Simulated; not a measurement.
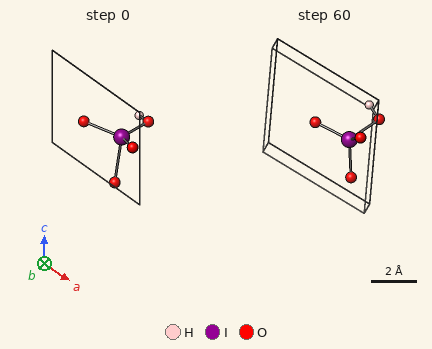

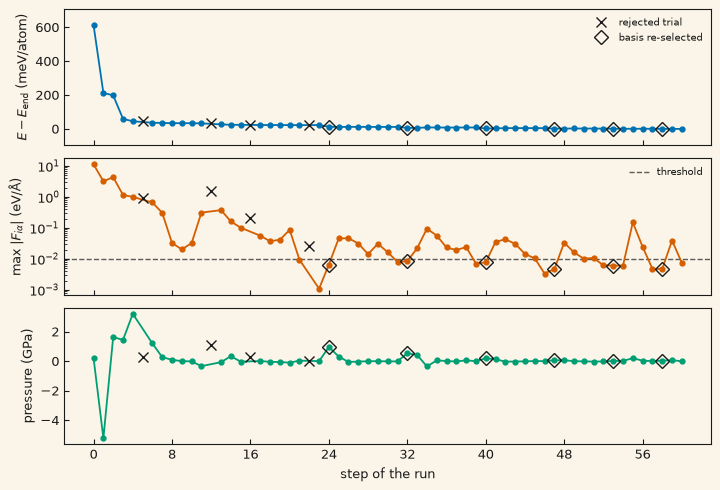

First and last geometry of a relaxation of crystalline HIO4 (built on the InPS4-82 type type), with the history of the run. A ball-and-stick model of the cell of the calculation, seen along the b axis.

Case: shaken.

Theory: DFT, PBEsol, plane waves, PAW. Set-up: plane-wave cutoff 420 eV; k-point mesh 6 × 6 × 6; occupations fermi dirac; smearing width 0.05 eV; no spin polarisation; cell and atoms relaxed; force threshold 0.01 eV/Å; at most 120 steps.

### What do the curves and the structures tell?

The run was cut off at its time limit before the relaxation converged, so the last structure is only a point on the way. The largest move relative to the cell is that of the H atom, 0.70 Å along [−1 −2 1]. Largest moves by element: H 0.70 Å, O 0.53 Å, I 0.45 Å. The drawn cell changes as follows: a 4.841 → 5.344 Å (+10.4 %), b 4.926 → 5.049 Å (+2.5 %), c 4.886 → 5.558 Å (+13.8 %), α 121.8° → 127.5°, β 121.9° → 114.2°, γ 86.1° → 85.8°; the volume changes by +30.9 %. Some distances before and after: H–O 1.520 → 1.051 Å, I–O 2.125 → 1.793 Å, I–O 1.948 → 1.766 Å, I–O 1.617 → 1.764 Å. Among the angles between lasting bonds that change: O–I–O 88.3° → 109.2°, O–I–O 131.8° → 116.8°, O–I–O 98.3° → 112.6°. The space group stays P1 (No. 1). The energy falls by 612 meV per atom in 50 accepted moves (60 points after the start). The largest force component goes from 11 to 0.0075 eV/Å. Pressure: 0.20 GPa at the start and −0.01 GPa at the end. The line search rejected the trial steps at points 5, 12, 16, 22 of the run. At 6 points the geometry stayed and the basis and grid were re-selected for the new cell (energy shift of 10.0 meV per atom at most each time). The run took 25 min on 2 threads of Intel(R) Xeon(R) Processor @ 2.50GHz (Skylake/Cascade Lake), on a shared host, peak memory 0.59 GiB.

Limits of the set-up: layers or molecules are held without a dispersion correction, so their spacing is unreliable.
